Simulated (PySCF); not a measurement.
**AtN (charge −1, quartet): density, localisation and related maps**

```xyz
2

At    0.0000    0.0000   -0.1909
N     0.0000    0.0000    2.8631
```

Core potentials replace the inner electrons of At.

Theory: PBE0/aug-cc-pVDZ(-PP), non-relativistic Hamiltonian with scalar-relativistic core potentials where named, at a bond length of 3.054 Å (PySCF 2.14.0).

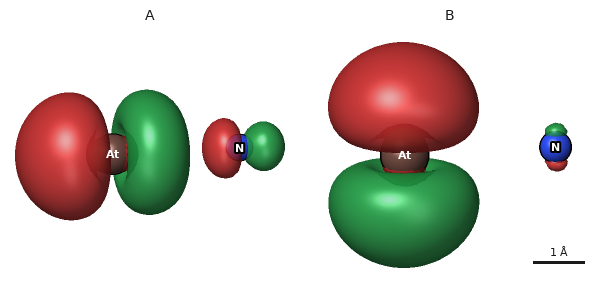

Figure 1. Two frontier α-spin orbitals, each drawn at the value that holds 80 % of its norm (green and red are the two phases), in no order; of a degenerate pair one member is drawn.

Question: Label each orbital by symmetry, say whether it is occupied, and order them by energy.

Answer: Orbital B: π, occupied in this spin, −1.40 eV; almost wholly on At.
Orbital A: σ, occupied in this spin, −1.08 eV; mainly on At (95 %).

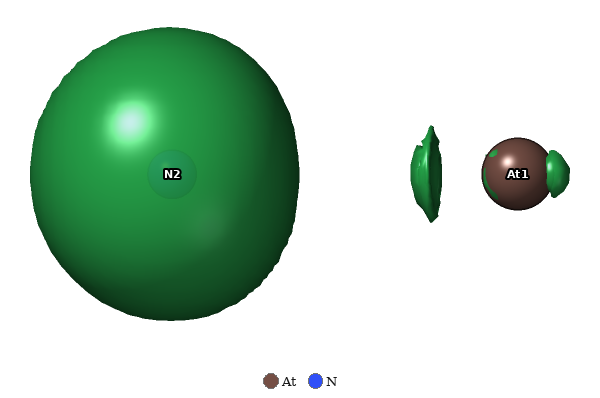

Figure 2. Isosurfaces of the spin density (α minus β) at +0.04 (green) and −0.04 e/Å³ (red), seen from one side.

Question: Which atoms carry the spin?

Answer: The unpaired spin (3 electrons) lies mostly on N2 (about 2.8) and At1 (about 0.2), in electrons by Hirshfeld's partition. Only one sign reaches the isovalue.

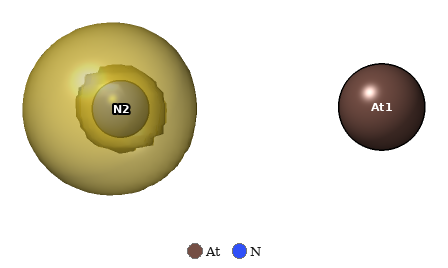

Figure 3. Isosurface of the ELF at 0.8 (yellow), seen from one side. Core shells and regions of very low density are left out.

Question: Where are the electrons localised?

Answer: The ELF exceeds this value in one region wrapped around N (its valence shell). Along the contacts the grid gives the following. At–N (3.05 Å): the ELF is about 0.35 at the midpoint and 0.15 at its lowest between the atoms.
